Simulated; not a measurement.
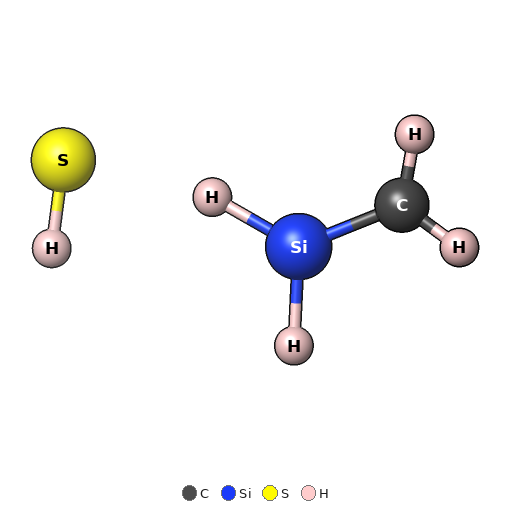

The species has charge −1 and is a spin singlet. The computed structure is the end point of a PBE0-D4/def2-TZVPD optimisation. No frequency run is at hand to confirm it as a minimum. Properties computed with RKS PBE-D4/def2-TZVPPD.

Computed properties:

The species is CH5SSi(-).
- dispersion correction: −14.8 kJ/mol

Run time: the PBE-D4/def2-TZVPPD run behind this (8 atoms in its input) took 3.9 s of wall time on 2 threads of Arm Neoverse V1. The host was shared with other jobs. The program was a development build.
